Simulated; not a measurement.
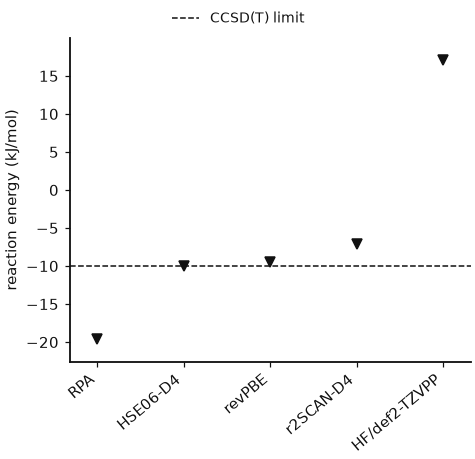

Electronic reaction energy of CH₅B₂N (BB1CN1) + CH₅ClOSi (OC[SiH2]Cl) → CH₅BO (BCO) + CH₅BClNSi (Cl[SiH2]B1CN1) (SMILES in brackets) at several levels (functionals in def2-TZVPP unless a basis is named), isolated molecules at PBE0-D4 triple-zeta geometries, minima by their frequencies, no zero-point or thermal terms. The line is frozen-core CCSD(T) at the basis limit (MP2 extrapolated from triple and quadruple zeta, plus CCSD(T) less MP2 in a smaller set). RPA holds a correlation term that converges slowly with the basis, so part of the distance to the limit is basis error. No dispersion term is added to revPBE. The limit lies 4.7 kJ/mol from CCSD(T)/def2-TZVPP, so the line itself is uncertain by a part of that.

Which level comes closest to the line (CCSD(T) limit), and which misses most?

Closest HSE06-D4 (−9.9 kJ/mol), against −9.9 kJ/mol; farthest HF/def2-TZVPP (17.0 kJ/mol).

What do zero-point energy and temperature add?

Zero-point change 6.7 kJ/mol; at 298.15 K and 1 bar the CCSD(T) limit plus thermal terms gives an enthalpy of reaction of −4.7 and a free energy of −3.6 kJ/mol (harmonic PBE0-D4 modes, ideal gas).

Caveats: one conformer of each flexible molecule.
